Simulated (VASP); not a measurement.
## Honeycomb SnS bilayer, AA': relaxation and electronic structure

Wanted: how honeycomb SnS bilayer, AA' relaxes, and what it costs to take an electron out.

Program: VASP 6.6.1. Level of theory: PBEsol with D3(BJ); plane waves and PAW (S, Sn). Results are calculated unless marked as measured.

## 1. Set-up

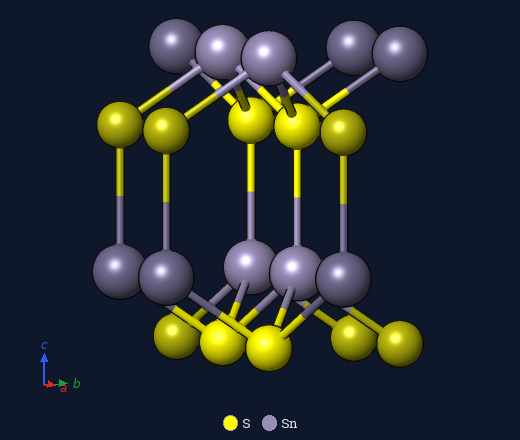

The starting structure, seen from the side, with the c axis up (sulfur yellow, tin purple). 2×1×1 cells are drawn. Some periodic images of atoms are drawn too.

The cell holds 4 atoms: 2 S and 2 Sn. Its edges and angles: a = 3.750 Å, b = 3.750 Å, c = 23.920 Å, α = 90.0°, β = 90.0°, γ = 120.0°. Vacuum lies along c.

As a file:

```xyz
4
Lattice="3.7500 0.0000 0.0000 -1.8750 3.2476 0.0000 0.0000 0.0000 23.9200" Properties=species:S:1:pos:R:3
S     1.8750    1.0825    9.0000
S     0.0000    2.1651   13.4600
Sn    0.0000    2.1651   10.4600
Sn    1.8750    1.0825   14.9200
```

## 2. Surface relaxation

The sheet's cell relaxes in its plane with the atoms, while the vacuum is kept.

INCAR reads:

```
SYSTEM = SnS
PREC = Normal
ENCUT = 400
EDIFF = 1E-05
NELM = 120
ISMEAR = -1
SIGMA = 0.05
LREAL = .FALSE.
ALGO = Fast
GGA = PS
IVDW = 12
NBANDS = 16
LORBIT = 11
LWAVE = .FALSE.
LCHARG = .FALSE.
KPAR = 2
IBRION = 2
NSW = 40
ISIF = 3
EDIFFG = -0.02
POTIM = 0.4
IDIPOL = 3
LDIPOL = .TRUE.
DIPOL = 0.5 0.5 0.5
LATTICE_CONSTRAINTS = .TRUE. .TRUE. .FALSE.
```

POSCAR reads:

```
SnS
1.0
    3.7500000000      0.0000000000      0.0000000000
   -1.8750000000      3.2475952642      0.0000000000
    0.0000000000      0.0000000000     23.9200000000
S Sn
2 2
Direct
    0.6666666667      0.3333333333      0.3762541806
    0.3333333333      0.6666666667      0.5627090301
    0.3333333333      0.6666666667      0.4372909699
    0.6666666667      0.3333333333      0.6237458194
```

KPOINTS reads:

```
Automatic mesh
0
Gamma
12 12 1
0 0 0
```

Potentials, in the order of the species: S and Sn (PBE family, release 64).

Command:

```console
$ mpirun -np 2 vasp_std
```

Output:

```text
[banner, memory and clock lines left out]
running    2 mpi-ranks, on    1 nodes
[...]
|                                                                             |
|               ----> ADVICE to this user running VASP <----                  |
|                                                                             |
|     You enforced a specific xc type in the INCAR file but a different       |
|     [... a line on the potential file left out ...]
|     I HOPE YOU KNOW WHAT YOU ARE DOING!                                     |
|                                                                             |

 LDA part: xc-table for (Slater+PW92), standard interpolation
 POSCAR, INCAR and KPOINTS ok, starting setup
[...]
entering main loop
       N       E                     dE             d eps       ncg     rms          rms(c)
DAV:   1     0.122248849295E+03    0.12225E+03   -0.57423E+03   608   0.730E+02
DAV:   2    -0.140730483728E+01   -0.12366E+03   -0.11864E+03   896   0.144E+02
DAV:   3    -0.185029719572E+02   -0.17096E+02   -0.16901E+02   856   0.622E+01
DAV:   4    -0.189557510434E+02   -0.45278E+00   -0.45214E+00   824   0.126E+01
[...]
RMM:  15    -0.181707583881E+02   -0.18392E-04   -0.10757E-05   437   0.166E-02    0.131E-02
RMM:  16    -0.181707842845E+02   -0.25896E-04   -0.85807E-06   431   0.124E-02    0.707E-03
RMM:  17    -0.181707898684E+02   -0.55840E-05   -0.34395E-06   388   0.771E-03
   1 F= -.18959647E+02 E0= -.18959534E+02  d E =-.189596E+02
[... from here on, the cycles between the ionic steps are left out ...]
   2 F= -.19004584E+02 E0= -.19004527E+02  d E =-.449372E-01
   4 F= -.19031581E+02 E0= -.19031539E+02  d E =-.250138E-01
   7 F= -.19088941E+02 E0= -.19088914E+02  d E =-.823739E-01
  10 F= -.19152604E+02 E0= -.19152603E+02  d E =-.229582E-01
  13 F= -.19159532E+02 E0= -.19159532E+02  d E =-.298863E-01
  16 F= -.19167077E+02 E0= -.19167076E+02  d E =-.299955E-02
  19 F= -.19170085E+02 E0= -.19170084E+02  d E =-.927891E-03
  22 F= -.19172053E+02 E0= -.19172053E+02  d E =-.164663E-02
  25 F= -.19172086E+02 E0= -.19172085E+02  d E =-.167956E-02
  28 F= -.19172473E+02 E0= -.19172473E+02  d E =-.340375E-03
  31 F= -.19172672E+02 E0= -.19172671E+02  d E =-.200932E-03
  34 F= -.19172815E+02 E0= -.19172814E+02  d E =-.151286E-03
  37 F= -.19172995E+02 E0= -.19172995E+02  d E =-.138867E-03
  39 F= -.19173087E+02 E0= -.19173086E+02  d E =-.915450E-04
  40 F= -.19173113E+02 E0= -.19173112E+02  d E =-.117403E-03
[...]
opt :   2.3750  next Energy=   -19.173143 (dE=-0.147E-03)
```

Run time: 6.5 min. Hardware: 2 MPI ranks of Intel Xeon Platinum 8488C (Sapphire Rapids), shared host; peak memory 0.49 GiB.

Lines that name or quote the potential files are left out of all logs, and their timing lines are given in words.

From OUTCAR (step 2):

```text
 Edisp (eV)   -0.77605

 dipolmoment           0.000000      0.000000     -0.105578 electrons x Angstroem

 k-point     1 :       0.0000    0.0000    0.0000
  band No.  band energies     occupation
    ...
      6      -3.3560      2.00000
      7      -3.3560      2.00000
      8      -2.6100      2.00000
      9      -2.6100      2.00000
     10      -2.4371      2.00000
     11       0.0294      0.00000
     12       1.0952      0.00000
     13       2.3689      0.00000
     14       2.8730      0.00000
     15       2.8730      0.00000
    ...

 Edisp (eV)   -0.77699

  Total      -0.08707    -0.08707    -0.00217     0.00000     0.00000     0.00000
  in kB      -0.51302    -0.51302    -0.01281     0.00000     0.00000     0.00000
  external pressure =       -0.35 kB  Pullay stress =        0.00 kB

 POSITION                                       TOTAL-FORCE (eV/Angst)
 -----------------------------------------------------------------------------------
      1.81153      1.04589      8.66675         0.000000     -0.000000     -0.009803
     -0.00000      2.09177     13.75317        -0.000000      0.000000      0.042909
     -0.00000      2.09177     10.16222        -0.000000      0.000000     -0.010131
      1.81153      1.04589     15.25786        -0.000000      0.000000     -0.022975
 -----------------------------------------------------------------------------------
    total drift:                                0.000004      0.000007      0.005665

  FREE ENERGIE OF THE ION-ELECTRON SYSTEM (eV)
  ---------------------------------------------------
  free  energy   TOTEN  =       -19.1731127176 eV

  energy  without entropy=      -19.1731116872  energy(sigma->0) =      -19.17311220

 vacuum level on the upper side and lower side of the slab         2.518         4.223

[... 19 further parts left out ...]
[key lines of the parts left out:]
E-fermi :  -1.4765
```

The steps of the relaxation (22 of 40):

```csv
step,energy less that of the first step (eV),largest force (eV/Å),pressure (GPa),volume (Å³)
1,0.0000,0.7779,-0.14,291.31
3,-0.0469,0.6223,0.67,281.29
5,-0.1208,0.4339,0.50,271.24
7,-0.1293,0.6154,0.43,267.12
8,-0.1567,0.3531,0.30,268.05
10,-0.1930,0.2483,0.21,271.10
12,-0.1940,0.5041,0.36,274.61
14,-0.2040,0.1256,-0.11,276.06
16,-0.2074,0.0766,-0.03,273.93
18,-0.2095,0.1471,-0.03,271.84
20,-0.2108,0.0406,0.12,270.40
21,-0.2118,0.0618,0.10,271.08
23,-0.2125,0.0961,0.03,272.19
25,-0.2124,0.0832,0.08,271.88
27,-0.2124,0.0960,-0.09,273.12
29,-0.2128,0.0384,-0.01,272.47
31,-0.2130,0.0446,0.00,271.87
33,-0.2130,0.0482,0.02,271.81
34,-0.2132,0.0445,0.02,271.35
36,-0.2133,0.0474,0.02,271.15
38,-0.2134,0.0331,0.01,271.51
40,-0.2135,0.0429,-0.03,271.92
```

```csv
cell as run,before,after,change
a (Å),3.750,3.623,-3.4 %
b (Å),3.750,3.623,-3.4 %
```

The atoms that moved most (Å, along periodic axes as changes of fractional coordinates times the final cell, across vacuum about the mean position):

```csv
atom,dx,dy,dz,length
Sn4,0.000,0.000,0.338,0.338
S1,0.000,0.000,-0.333,0.333
Sn3,0.000,0.000,-0.298,0.298
S2,0.000,0.000,0.293,0.293
```

The relaxed structure:

```
S Sn
1.0
     3.62306    0.00000    0.00000
    -1.81153    3.13766    0.00000
     0.00000    0.00000   23.92000
S Sn
2 2
Direct
  0.66667 0.33333 0.36232
  0.33333 0.66667 0.57497
  0.33333 0.66667 0.42484
  0.66667 0.33333 0.63787
```

The run used up its steps with a largest force of 0.04 eV/Å at its last finished step, so it is continued.

## 3. Going on with the relaxation

The relaxation goes on from its last finished geometry.

Edit INCAR of step 2 so:

```diff
@@ -16,3 +16,3 @@
 KPAR = 2
-IBRION = 2
+IBRION = 1
 NSW = 40
@@ -20,3 +20,3 @@
 EDIFFG = -0.02
-POTIM = 0.4
+POTIM = 0.3
 IDIPOL = 3
```

POSCAR reads:

```
SnS
1.0
    3.6230604330      0.0000000000      0.0000000000
   -1.8115302165      3.1376623744      0.0000000000
    0.0000000000      0.0000000000     23.9200000000
S Sn
2 2
Direct
    0.6666666667      0.3333333333      0.3623221806
    0.3333333333      0.6666666667      0.5749655090
    0.3333333333      0.6666666667      0.4248419629
    0.6666666667      0.3333333333      0.6378703474
```

KPOINTS is that of step 2.

Command:

```console
$ mpirun -np 2 vasp_std
```

Output:

```text
[banner, memory and clock lines left out]
running    2 mpi-ranks, on    1 nodes
 distrk:  each k-point on    1 cores,    2 groups
 distr:  one band on    1 cores,    1 groups

 POSCAR found type information on POSCAR S Sn
 POSCAR found :  2 types and       4 ions
 [... a notice as in an earlier step ...]

 LDA part: xc-table for (Slater+PW92), standard interpolation
 POSCAR, INCAR and KPOINTS ok, starting setup
 FFT: planning ... GRIDC
 FFT: planning ... GRID_SOFT
 FFT: planning ... GRID
 WAVECAR not read
 entering main loop
       N       E                     dE             d eps       ncg     rms          rms(c)
DAV:   1     0.122642232141E+03    0.12264E+03   -0.57511E+03   608   0.737E+02
DAV:   2    -0.169591278355E+01   -0.12434E+03   -0.11876E+03   872   0.145E+02
DAV:   3    -0.186264876856E+02   -0.16931E+02   -0.16748E+02   816   0.632E+01
DAV:   4    -0.190998796030E+02   -0.47339E+00   -0.47228E+00   848   0.129E+01
DAV:   5    -0.191104014098E+02   -0.10522E-01   -0.10514E-01   848   0.191E+00    0.856E+00
RMM:   6    -0.184708611655E+02    0.63954E+00   -0.10174E+00   608   0.404E+00    0.593E+00
RMM:   7    -0.184006655158E+02    0.70196E-01   -0.21489E-01   608   0.227E+00    0.173E+00
RMM:   8    -0.183964479723E+02    0.42175E-02   -0.54532E-02   614   0.134E+00    0.251E-01
RMM:   9    -0.183948272957E+02    0.16207E-02   -0.97491E-03   621   0.644E-01    0.976E-02
RMM:  10    -0.183950572897E+02   -0.22999E-03   -0.29850E-03   659   0.343E-01    0.723E-02
RMM:  11    -0.183951772256E+02   -0.11994E-03   -0.77912E-04   652   0.167E-01    0.503E-02
RMM:  12    -0.183951826869E+02   -0.54613E-05   -0.25653E-04   611   0.913E-02    0.450E-02
RMM:  13    -0.183952007204E+02   -0.18034E-04   -0.53576E-05   548   0.445E-02    0.101E-02
RMM:  14    -0.183952418403E+02   -0.41120E-04   -0.20030E-05   447   0.232E-02    0.462E-03
RMM:  15    -0.183952809681E+02   -0.39128E-04   -0.18092E-05   446   0.173E-02    0.130E-02
RMM:  16    -0.183952943920E+02   -0.13424E-04   -0.44506E-06   416   0.102E-02    0.567E-03
RMM:  17    -0.183953094878E+02   -0.15096E-04   -0.51098E-06   411   0.837E-03    0.404E-03
RMM:  18    -0.183953122110E+02   -0.27232E-05   -0.83103E-07   280   0.467E-03
   1 F= -.19172298E+02 E0= -.19172297E+02  d E =-.191723E+02
 BRION: g(F)=  0.620E-04 g(S)=  0.407E-04
 bond charge predicted
       N       E                     dE             d eps       ncg     rms          rms(c)
DAV:   1    -0.183948190559E+02    0.49043E-03   -0.26223E-03   808   0.266E-01    0.447E-02
RMM:   2    -0.183947931838E+02    0.25872E-04   -0.16901E-04   608   0.740E-02    0.130E-02
RMM:   3    -0.183947918471E+02    0.13367E-05   -0.22676E-05   442   0.326E-02
   2 F= -.19172373E+02 E0= -.19172373E+02  d E =-.751318E-04
 BRION: g(F)=  0.647E-05 g(S)=  0.892E-05 retain N=  1 mean eig= 1.88
 eig:   1.878
 reached required accuracy - stopping structural energy minimisation
```

Wall time 32 s (2 MPI ranks); peak memory 0.44 GiB; 61 s of CPU time.

OUTCAR, selected parts (step 3):

```text
  LATTYP: Found a hexagonal cell.
 ALAT       =     3.6230604330
 C/A-ratio  =     6.6021531913

The static configuration has the point symmetry C_3v.

 Found     19 irreducible k-points:

   ENCUT  =  400.0 eV  29.40 Ry    5.42 a.u.   5.91  5.91 39.01*2*pi/ulx,y,z

   NELECT =      20.0000    total number of electrons

 Edisp (eV)   -0.77699

 dipolmoment           0.000000      0.000000     -0.105192 electrons x Angstroem

 E-fermi :  -1.4746

 k-point     1 :       0.0000    0.0000    0.0000
  band No.  band energies     occupation
    ...
      6      -3.3588      2.00000
      7      -3.3588      2.00000
      8      -2.6091      2.00000
      9      -2.6091      2.00000
     10      -2.4384      2.00000
     11       0.0338      0.00000
     12       1.0987      0.00000
     13       2.3724      0.00000
     14       2.8777      0.00000
     15       2.8777      0.00000
    ...

 k-point     2 :       0.0833    0.0000    0.0000
  band No.  band energies     occupation
    ...
      6      -3.6697      2.00000
      7      -3.4564      2.00000
      8      -3.1077      2.00000
      9      -2.7073      2.00000
     10      -2.3448      2.00000
     11       0.3853      0.00000
     12       1.4212      0.00000
     13       2.4013      0.00000
     14       2.5538      0.00000
     15       2.9326      0.00000
    ...

 Edisp (eV)   -0.77758

  Total      -0.02482    -0.02482     0.05138     0.00000    -0.00000     0.00000
  in kB      -0.14638    -0.14638     0.30295     0.00000    -0.00000     0.00000
  external pressure =        0.00 kB  Pullay stress =        0.00 kB

  energy-cutoff  :      400.00
  volume of cell :      271.71
      direct lattice vectors                 reciprocal lattice vectors
     3.621670317 -0.000000000  0.000000000     0.276115690  0.159415468  0.000000000
    -1.810835158  3.136458498  0.000000000     0.000000000  0.318830936  0.000000000
     0.000000000  0.000000000 23.920000000     0.000000000  0.000000000  0.041806020

 POSITION                                       TOTAL-FORCE (eV/Angst)
 -----------------------------------------------------------------------------------
      1.81084      1.04549      8.66659         0.000000      0.000000     -0.011915
     -0.00000      2.09097     13.75429        -0.000000     -0.000000      0.008138
     -0.00000      2.09097     10.16193        -0.000000     -0.000000     -0.000149
      1.81084      1.04549     15.25719         0.000000     -0.000000      0.003926
 -----------------------------------------------------------------------------------
    total drift:                                0.000004      0.000006     -0.003132

  FREE ENERGIE OF THE ION-ELECTRON SYSTEM (eV)
  ---------------------------------------------------
  free  energy   TOTEN  =       -19.1723730460 eV

  energy  without entropy=      -19.1723720626  energy(sigma->0) =      -19.17237255

 reached required accuracy - stopping structural energy minimisation

 vacuum level on the upper side and lower side of the slab         2.361         4.047

 total charge
# of ion       s       p       d       tot
------------------------------------------
    1        1.360   2.307   0.000   3.668
    2        1.364   2.301   0.000   3.666
    3        1.526   1.334   0.166   3.026
    4        1.527   1.332   0.163   3.022
--------------------------------------------------
tot          5.778   7.275   0.328  13.381

[... 3 parts as in an earlier step ...]

[... 7 further parts left out ...]
```

CONTCAR:

```
SnS
   1.00000000000000
     3.6216703166470605   -0.0000000000000000    0.0000000000000000
    -1.8108351583235303    3.1364584983241661    0.0000000000000000
     0.0000000000000000    0.0000000000000000   23.9200000000000017
  S               Sn
     2     2
Direct
     0.6666666667000030    0.3333333332999970    0.3623155210452556
     0.3333333332999970    0.6666666667000030    0.5750120978015887
     0.3333333332999970    0.6666666667000030    0.4248299032404968
     0.6666666667000030    0.3333333332999970    0.6378424778126642
```

The gap is read on the k-mesh alone, so it is an upper bound where the band edges lie off the mesh. The PAW data sets were made with PBE, which is usual practice but a small mismatch for other functionals. The data set Sn keeps the semicore shell frozen, which is cheaper and a little less accurate. The run keeps the 6 symmetry operations of its start, so it cannot find a distortion of lower symmetry.

Little changed from the start: no atom moved by 0.005 Å and no cell edge by 0.1 %.

This step gave:

- electronic cycles: 21
- electrons: 20
- free energy (TOTEN): -19.17 eV
- Fermi energy: -1.475 eV
- metallic: no
- dipole moment: 0, 0, -0.1052 e·Å
- gap on the k-mesh: 1.220 eV
- least direct gap on the k-mesh: 1.674 eV

The run ended after 2 ionic steps, 0.000 eV below its first step, once forces and stress met EDIFFG = -0.02.

VASP counts the dipole in electrons times Å, so a positive number points the physical dipole along −c.

(Part 1 of 3 ends here.)

[Lines on the potential files, build, host, timing and source positions are cut from VASP's logs without a mark.]

[Logs are printed without paths, hosts, clocks, repeated set-up lines and the standing remarks that a program may print on its own settings, such as how far it seeks lower states.]

[Hosts, paths, dates, database ids (printed as entryN), source tags and the programs' standing remarks are cut or masked in the printed files.]

[Runs that stopped without an error message from VASP are left out.]

[In band tables of VASP the shares of atoms and orbitals are scaled to a sum of 1 inside the atoms' spheres.]
